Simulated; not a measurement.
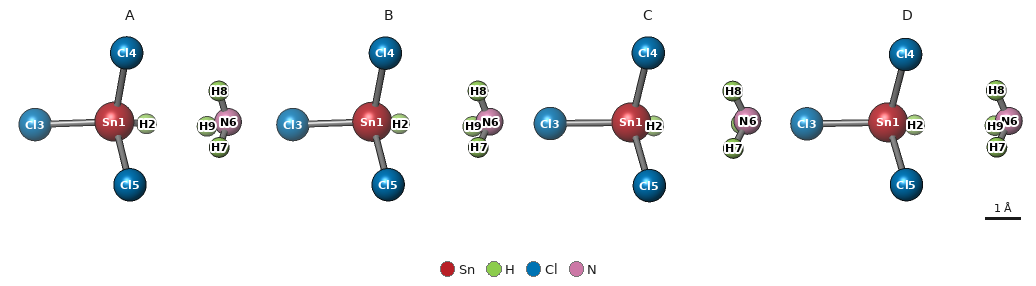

4 geometries from one relaxation of SnNH₄Cl₃, in shuffled order. The picture is a ball-and-stick view, seen face on.

The run was meant to prepare an end point of a later path (reaction) calculation, from a guessed geometry; whether the relaxed structure still is that end point isn't judged here.

All numbers below come from an electronic-structure code, RKS PBE/def2-SVP. Settings: no spin polarisation; force threshold 0.03 eV/Å; at most 50 steps.

Put them in the order of the run, from the start to the converged end.

A, B, D, C. They are steps 0, 1, 2, 6, at +9.93 kJ/mol, +3.88 kJ/mol, +1.92 kJ/mol relative to the last. After 6 geometry steps the energy has fallen by 9.93 kJ/mol. The largest force component goes from 0.8 to 0.015 eV/Å. H9 moves most after the best rigid fit: 0.48 Å. Largest moves by element: H 0.48 Å, Cl 0.25 Å, N 0.19 Å, Sn 0.09 Å. Some distances before and after: N6–H9 1.043 → 1.024 Å, Sn1–H2 1.734 → 1.717 Å. Bond angles that change, for instance: H7–N6–H9 106.7° → 109.7°, H2–Sn1–Cl3 110.3° → 107.9°.

The PBE/def2-SVP relaxation behind this (9 atoms in its input) took 23 s (wall time) on 2 threads of Arm Neoverse V1, with a peak memory of 0.16 GiB. The host was shared, so the time is rough. The program was a development build.
